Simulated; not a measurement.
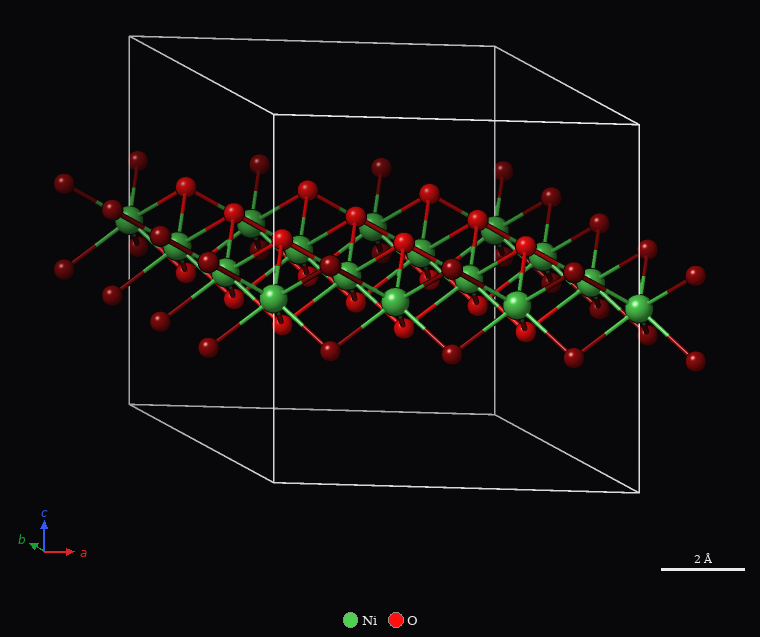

Fig. 1: The structure as given in the input (ball-and-stick view of the 3 × 3 repeat of the cell, with the vacuum cut short, seen slightly off an axis; neighbours outside the cell are drawn fainter). An atom can appear more than once, as a periodic image.

# Run report: NiO2, single-point calculation

NiO2 (slab, 3 atoms in the cell), computed with DFT, PBE, dispersion d3bj, plane waves, PAW, spin-polarised.

Figures and captions count atoms from 1; the log counts them from 0 in places.

## Input
```yaml
crystal:
  lattice:
    - [2.9574293622, 0.0, 0.0]
    - [-1.4787146811, 2.5612089575, 0.0]
    - [0.0, 0.0, 32.0]
  atoms:
    - { symbol: Ni, position: [0.0, 0.0, 0.5], spin: 1.01 }
    - { symbol: O, position: [0.3333333333, 0.6666666667, 0.5331914262], spin: 0.39 }
    - { symbol: O, position: [0.3333333333, 0.6666666667, 0.4668085738], spin: 0.39 }
  periodic: [true, true, false]
basis:
  ecutwfc: 420
kpoints:
  mp_grid: { grid: [18, 18, 1] }
hamiltonian:
  xc: pbe
  dispersion: d3bj
scf:
  occupations: { method: gaussian, width: 0.1 }
  convergence: { dr2_threshold: 1.0e-11 }
output:
  forces: true
  eigenvalues: true
  stress: true
magnetization:
  spin_polarized: true
```

Run on 2 threads of Intel Xeon @ 2.90GHz (Ice Lake), 32 GiB of memory available, shared host.

Command:
```bash
dft run input.yaml --threads 2 --pin off --max-ram 5120MiB --backend cpu --events-out ev --progress --plain --runs-dir out
```

## The program's output
```
Engine: dft, x86_64-unknown-linux-gnu
Pseudopotentials: kind: paw
Pseudopotential: Ni, paw, valence charge 18, recommended cutoff 420 eV (normal), Ni.paw
Pseudopotential: O, paw, valence charge 6, recommended cutoff 420 eV (normal), O.paw
Functional definition: PBE
  parameter kappa = 0.804
  parameter beta = 0.06672455060314922
  exchange = pbe_x(kappa = kappa, mu = beta*pi^2/3)
  correlation = pbe_c(beta = beta)
Crystal: 3 atoms, lattice volume = 242.387 Å³
Basis set: ecut = 420 eV, 4655 PW (Γ), exchange–correlation on 40×40×432 points (8 copies of the dense FFT grid, shifted against one another)
Bands: 20, of which v1, the nominal top of the filled ones, is band 15 counted from 1 (14 counted from 0)
Symmetry: 12 space group operations
Space group: P-6m2 (ITA 187), of the structure as read, at distance tolerance 6.2e-5 Å
Magnetic group: BNS 187.209 (UNI 1439), of the structure as read, at distance tolerance 6.2e-5 Å
k-points: 37 of 324 (time reversal used)
Non-local potential: Ni, projectors of the file, l = 0: 3, l = 1: 2, l = 2: 3, l = 3: 1
Non-local potential: O, projectors of the file, l = 0: 2, l = 1: 2, l = 2: 1
PAW form: soft (Blöchl's): semilocal exchange-correlation on the pseudo side does not see the compensation charge
PAW one-centre angular grid: Ni, 590 points (default); XC on 64 Gauss nodes
PAW one-centre angular grid: O, 110 points (default); XC on 64 Gauss nodes
Initial density: superposition of atomic densities (neutral atoms: chi_scale 0, normalization atom)
Starting moments: Σ|m| = 1.79 μB on 3 of 3 sites
Initial wavefunctions: pseudopotential atomic-orbital guess
Functional: x = pbe(κ = 0.804, μ = 0.2195149727645171), c = pbe(β = 0.06672455060314922)
SCF iter   1: F=—  HF=-6967.362455 eV  |F-HF|=—  |Δ(HF+E_count)|=         —  Δρ=2.57e-2 (↑1.82e-2 ↓2.57e-2)  dr2=2.24e0  dr2_m=5.18e-1  M=2.133 μB ∫|m|=2.141 μB  β_m=0.30  ethr=3.10e-3  ⟨swp⟩=8.9  Hψ=9759  notcnv=0
Mixer restart at iter 1: flushing history
preconditioner: auto → LDOS  [metal: Δε(μ)=0.017 eV  Ē_g=11.335 eV  σ=0.100 eV  W_gap=0.09  n_scr=18 (ndim 8)  ℏωp=11.2 eV  f_vac=0.835  D(μ)=3.83/eV (n_scr^D=16)]
spin=Collinear: LDOS preconditioning applied to the charge; magnetization (m = ρ↑ − ρ↓) channel mixes plain (no charge-response kernel on spin).
SCF iter   2: F=—  HF=-6968.683015 eV  |F-HF|=—  |Δ(HF+E_count)|=    1.32e0  Δρ=1.52e-2 (↑1.03e-2 ↓1.52e-2)  dr2=8.81e-1  dr2_m=1.38e-1  M=1.994 μB ∫|m|=2.005 μB  β_m=0.47  ethr=3.10e-3  ⟨swp⟩=2.8  Hψ=3105  notcnv=0  defer=39
SCF iter   3: F=—  HF=-6969.724037 eV  |F-HF|=—  |Δ(HF+E_count)|=    1.04e0  Δρ=5.29e-3 (↑5.29e-3 ↓4.63e-3)  dr2=6.43e-2  dr2_m=3.33e-2  M=1.793 μB ∫|m|=1.816 μB  β_m=0.73  ethr=2.94e-3  ⟨swp⟩=4.0  Hψ=3205  notcnv=0  defer=39
SCF iter   4: F=—  HF=-6969.787533 eV  |F-HF|=—  |Δ(HF+E_count)|=   6.35e-2  Δρ=3.26e-3 (↑2.90e-3 ↓3.26e-3)  dr2=4.57e-2  dr2_m=2.81e-3  M=1.830 μB ∫|m|=1.858 μB  β_m=0.66  ethr=2.14e-4  ⟨swp⟩=3.7  Hψ=4294  notcnv=0  defer=41
SCF iter   5: F=—  HF=-6969.775549 eV  |F-HF|=—  |Δ(HF+E_count)|=   1.20e-2  Δρ=1.79e-3 (↑1.43e-3 ↓1.79e-3)  dr2=1.39e-3  dr2_m=5.00e-3  M=1.849 μB ∫|m|=1.881 μB  β_m=0.83  ethr=1.52e-4  ⟨swp⟩=2.6  Hψ=2871  notcnv=0  defer=41
SCF iter   6: F=—  HF=-6969.783018 eV  |F-HF|=—  |Δ(HF+E_count)|=   7.47e-3  Δρ=3.54e-3 (↑3.54e-3 ↓2.87e-3)  dr2=1.96e-3  dr2_m=2.16e-2  M=2.030 μB ∫|m|=2.061 μB  β_m=0.83  ethr=4.65e-6  ⟨swp⟩=3.1  Hψ=3380  notcnv=0  defer=41
SCF iter   7: F=—  HF=-6969.784420 eV  |F-HF|=—  |Δ(HF+E_count)|=   1.40e-3  Δρ=3.76e-3 (↑3.76e-3 ↓3.12e-3)  dr2=1.82e-3  dr2_m=2.50e-2  M=2.076 μB ∫|m|=2.107 μB  β_m=0.10  ethr=4.65e-6  ⟨swp⟩=1.6  Hψ=1788  notcnv=0  defer=41
SCF iter   8: F=—  HF=-6969.782159 eV  |F-HF|=—  |Δ(HF+E_count)|=   2.26e-3  Δρ=3.66e-3 (↑3.66e-3 ↓3.43e-3)  dr2=2.69e-3  dr2_m=2.52e-2  M=2.104 μB ∫|m|=2.137 μB  β_m=0.55  ethr=4.65e-6  ⟨swp⟩=2.6  Hψ=2854  notcnv=0  defer=41
SCF iter   9: F=-6969.784141 eV  HF=-6969.784098 eV  |F-HF|=4.36e-5  |Δ(HF+E_count)|=   1.94e-3  Δρ=1.28e-3 (↑1.12e-3 ↓1.28e-3)  dr2=2.17e-4  dr2_m=3.07e-3  M=2.199 μB ∫|m|=2.237 μB  β_m=0.55  ethr=4.65e-6  ⟨swp⟩=3.2  Hψ=3497  notcnv=0  defer=41
SCF iter  10: F=-6969.784496 eV  HF=-6969.785187 eV  |F-HF|=6.91e-4  |Δ(HF+E_count)|=   1.09e-3  Δρ=1.44e-3 (↑1.44e-3 ↓1.31e-3)  dr2=3.49e-4  dr2_m=3.87e-3  M=2.239 μB ∫|m|=2.283 μB  β_m=0.68  ethr=7.25e-7  ⟨swp⟩=4.0  Hψ=4398  notcnv=0  defer=41
SCF iter  11: F=-6969.784682 eV  HF=-6969.784681 eV  |F-HF|=2.18e-7  |Δ(HF+E_count)|=   5.05e-4  Δρ=3.77e-4 (↑3.77e-4 ↓3.39e-4)  dr2=1.82e-5  dr2_m=2.70e-4  M=2.222 μB ∫|m|=2.263 μB  β_m=0.70  ethr=7.25e-7  ⟨swp⟩=3.0  Hψ=3369  notcnv=0  defer=41
SCF iter  12: F=-6969.784690 eV  HF=-6969.784704 eV  |F-HF|=1.40e-5  |Δ(HF+E_count)|=   2.28e-5  Δρ=3.05e-4 (↑3.05e-4 ↓2.36e-4)  dr2=1.29e-5  dr2_m=1.56e-4  M=2.223 μB ∫|m|=2.264 μB  β_m=0.69  ethr=6.06e-8  ⟨swp⟩=3.0  Hψ=2775  notcnv=0  defer=47
SCF iter  13: F=-6969.784707 eV  HF=-6969.784706 eV  |F-HF|=1.26e-6  |Δ(HF+E_count)|=   1.73e-6  Δρ=3.16e-5 (↑2.78e-5 ↓3.16e-5)  dr2=4.98e-7  dr2_m=1.62e-6  M=2.227 μB ∫|m|=2.269 μB  β_m=0.74  ethr=4.29e-8  ⟨swp⟩=2.9  Hψ=3021  notcnv=0  defer=47
SCF iter  14: F=-6969.784707 eV  HF=-6969.784707 eV  |F-HF|=1.72e-7  |Δ(HF+E_count)|=   1.24e-6  Δρ=2.49e-5 (↑2.49e-5 ↓2.20e-5)  dr2=1.17e-7  dr2_m=1.13e-6  M=2.227 μB ∫|m|=2.269 μB  β_m=0.68  ethr=1.66e-9  ⟨swp⟩=3.0  Hψ=2785  notcnv=0  defer=47
SCF iter  15: F=-6969.784707 eV  HF=-6969.784707 eV  |F-HF|=3.20e-8  |Δ(HF+E_count)|=   1.97e-7  Δρ=1.01e-5 (↑1.01e-5 ↓7.96e-6)  dr2=1.40e-8  dr2_m=1.73e-7  M=2.227 μB ∫|m|=2.269 μB  β_m=0.84  ethr=3.89e-10  ⟨swp⟩=2.7  Hψ=2793  notcnv=0  defer=47
SCF iter  16: F=-6969.784707 eV  HF=-6969.784707 eV  |F-HF|=9.51e-9  |Δ(HF+E_count)|=   3.22e-8  Δρ=1.47e-6 (↑1.07e-6 ↓1.47e-6)  dr2=1.35e-9  dr2_m=2.90e-9  M=2.227 μB ∫|m|=2.269 μB  β_m=0.92  ethr=4.66e-11  ⟨swp⟩=3.1  Hψ=3118  notcnv=0  defer=47
SCF iter  17: F=-6969.784707 eV  HF=-6969.784707 eV  |F-HF|=2.47e-9  |Δ(HF+E_count)|=   7.39e-9  Δρ=4.90e-7 (↑4.32e-7 ↓4.90e-7)  dr2=3.12e-10  dr2_m=2.47e-10  M=2.227 μB ∫|m|=2.269 μB  β_m=0.73  ethr=4.51e-12  ⟨swp⟩=3.3  Hψ=2990  notcnv=0  defer=47
SCF iter  18: F=-6969.784707 eV  HF=-6969.784707 eV  |F-HF|=1.06e-10  |Δ(HF+E_count)|=   2.47e-9  Δρ=3.31e-7 (↑2.68e-7 ↓3.31e-7)  dr2=3.78e-11  dr2_m=1.60e-10  M=2.227 μB ∫|m|=2.269 μB  β_m=0.86  ethr=1.04e-12  ⟨swp⟩=3.0  Hψ=2829  notcnv=0  defer=47
SCF iter  19: F=-6969.784707 eV  HF=-6969.784707 eV  |F-HF|=8.55e-11  |Δ(HF+E_count)|=  1.43e-10  Δρ=1.07e-7 (↑9.10e-8 ↓1.07e-7)  dr2=5.47e-12  dr2_m=1.69e-11  M=2.227 μB ∫|m|=2.269 μB  β_m=0.93  ethr=1.00e-12  ⟨swp⟩=1.6  Hψ=1691  notcnv=0  defer=47
SCF iter  20: F=-6969.784707 eV  HF=-6969.784707 eV  |F-HF|=4.27e-11  |Δ(HF+E_count)|=  1.46e-11  Δρ=3.72e-8 (↑1.54e-8 ↓3.72e-8)  dr2=1.34e-12  dr2_m=1.27e-12  M=2.227 μB ∫|m|=2.269 μB  β_m=0.92  ethr=1.00e-12  ⟨swp⟩=1.7  Hψ=1722  notcnv=0  defer=47
SCF iter  21: F=-6969.784707 eV  HF=-6969.784707 eV  |F-HF|=9.55e-11  |Δ(HF+E_count)|=  3.37e-11  Δρ=3.02e-8 (↑8.18e-9 ↓3.02e-8)  dr2=1.17e-12  dr2_m=7.23e-13  M=2.227 μB ∫|m|=2.269 μB  ethr=1.00e-12  ⟨swp⟩=14.1  Hψ=10821  notcnv=0
SCF 1 converged in 21 iterations: F = -6969.784707 eV  dr2 = 1.17e-12
  greatest PAW one-centre occupation: 1.001 electrons in one spin orbital (limit 2), on the Ni atom at site 0 (counted from 0), in its partial waves of l = 1
```

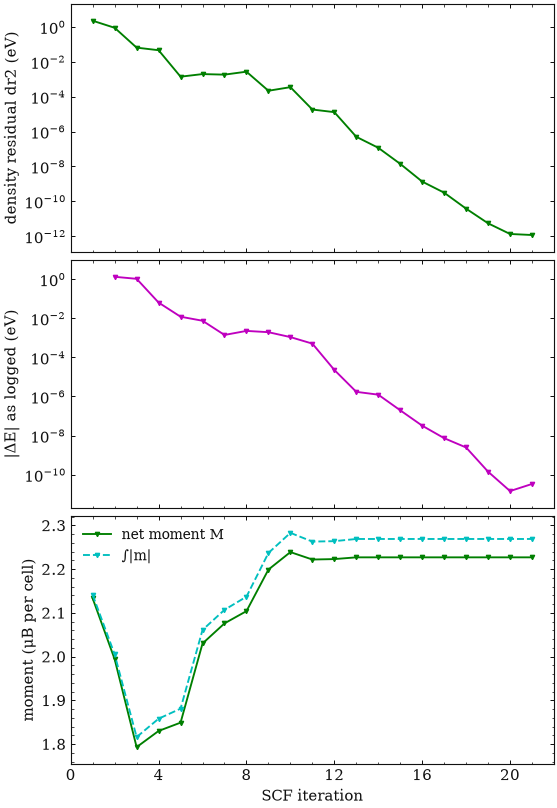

Fig. 2: Convergence of the self-consistent field: density residual dr2, size of the energy change and magnetic moment against the SCF iteration. The residual falls almost steadily, with no more than small rises. The net moment goes from 2.1 to 2.2 μB per cell.

```
at 1 of the mixer's solves, the last at iteration 8, it left a direction of its history that read negative out of its fit and stepped the other way along it
SCF converged after 21 iterations
Magnetization: 2.2272 μB (16.1136 up, 13.8864 down)
Absolute magnetization: 2.2695 μB (∫|ρ↑−ρ↓|, with the PAW one-centre terms)
Spin contamination: 0.0065 ħ² per cell (⟨S²⟩ above its minimum at these occupations)
Per-site moments (μB) at R_I (Å): [(0.9879944762160179, 0.829481364714561), (0.5518372375257613, 0.8294813647145616), (0.5518372375257595, 0.829481364714561)]
Free energy (F): -6969.784707 eV
Harris-Foulkes:  -6969.784707 eV  (|F-HF|=9.55e-11)
Internal energy: -6969.770842 eV  (E = F + TS)
E sigma→0 (E₀):  -6969.777775 eV
Entropy (-TS):   -0.013865 eV (-4.622 meV/atom)
Fermi energy:    -7.502534 eV
--- Per-component energies (eV) ---
  E_band       = -941.342229
  E_kinetic    = 615.277551
  E_local      = -81061.228733  (includes V_loc(G=0)·N_el)
  E_nonlocal   = 730.273482
  E_hartree    = 39825.275389
  E_xc         = -227.310829
  E_vxc        = -290.799944  (∫ρ·V_xc dr)
  E_paw        = -1939.279917  (= ΣΔE_a)
  E_vpaw       = -585.420693  (= ΣTr[D̂ρ^β])
  E_aug_tail   = 0.005215  (compensation charges beyond the density's cutoff)
  E_ewald      = 35087.501056
  E_disp       = -0.284057  (pairwise vdW)
  E_smearing   = -0.013865  (= −TS)
  E_closure    = -0.000000  (closes the sum)
  Σ components = -6969.784707   (vs F -6969.784707, Δ=0.00e0)
--- Forces (eV/Å), atoms counted from 1 ---
  atom   1  Ni    -0.00000000     0.00000000    -0.00000000
  atom   2  O      0.00000000    -0.00000000    -0.00203787
  atom   3  O      0.00000000    -0.00000000     0.00203787
  max |Σ_I F_I| component: 1.20e-16 eV/Å
--- 2D stress c σ (N/m, compression-positive) ---
       -6.639380       0.000000       0.000000
       -0.000000      -6.639380      -0.000000
        0.000000       0.000000       0.000000
  P = ½ c Tr σ = -6.6394 N/m
--- Band table (eV; the first three rows and the last of 74) ---
  k-point 0 ↑: bands = ["-112.1512", "-72.5597", "-72.5597", "-72.3586", "-26.9553", "-25.0022", "-13.3008", "-12.2019", "-12.2019", "-11.0659", "-11.0659", "-9.0156", "-8.8949", "-7.7343", "-7.7343", "-7.6344", "-7.6344", "-3.0516", "-0.5335", "-0.2353"]
  k-point 1 ↑: bands = ["-112.1511", "-72.5604", "-72.5599", "-72.3585", "-26.9341", "-24.9915", "-13.2740", "-12.2448", "-12.1782", "-11.0956", "-11.0915", "-9.0489", "-8.8729", "-7.7929", "-7.7088", "-7.7025", "-7.6724", "-2.8982", "-0.4590", "-0.1680"]
  k-point 2 ↑: bands = ["-112.1510", "-72.5624", "-72.5604", "-72.3582", "-26.8724", "-24.9604", "-13.1987", "-12.3624", "-12.1082", "-11.1785", "-11.1650", "-9.1516", "-8.8270", "-7.9352", "-7.8714", "-7.7829", "-7.6383", "-2.4782", "-0.2403", "0.0328"]
  k-point 36 ↓: bands = ["-110.8849", "-71.3935", "-71.2148", "-71.2122", "-25.1017", "-23.5414", "-12.0546", "-11.8901", "-11.7111", "-11.1208", "-10.0585", "-9.1059", "-9.0195", "-8.8874", "-7.3702", "-6.1041", "-6.0099", "2.6588", "4.1055", "5.7724"]
```

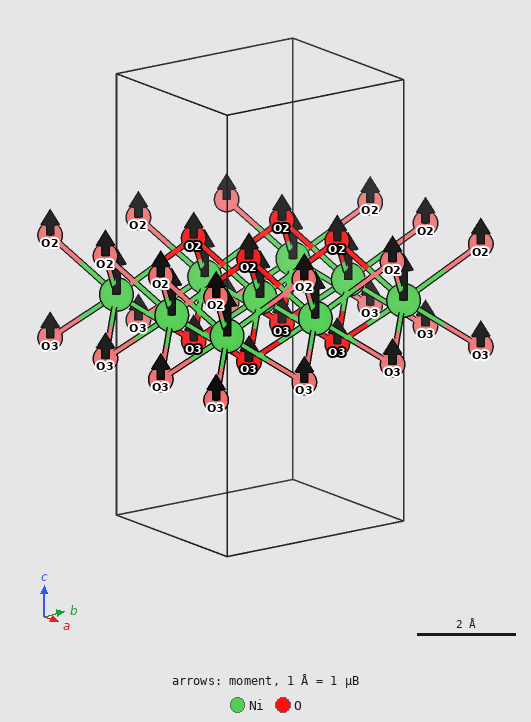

Fig. 3: Magnetic moments of the sites as black arrows (ball-and-stick view of the 2 × 2 repeat of the cell, with the vacuum cut short, seen slightly off an axis; neighbours outside the cell are drawn fainter; atoms are numbered from 1 in the order of the input); small moments hardly show. The run is collinear, so the axis drawn is arbitrary. Site moments: Ni1 (0.99 μB); O2, O3 (0.55 μB). They are counted near the atoms and needn't add up to the moment of the cell.

## Key numbers

```tsv
quantity	value
outcome	converged
electrons treated	30
free energy	−6969.7847 eV
Fermi energy	−7.503 eV
gap on the k-point mesh	none (metallic)
net moment of the cell	2.23 μB
integrated absolute moment	2.27 μB
largest force (length of the vector)	0.002 eV/Å
wall time	29 s (CPU time 56 s)
peak memory	0.69 GiB
```

## Remarks

Settings chosen away from the usual ones: scf.convergence.dr2_threshold set to 1e-11.
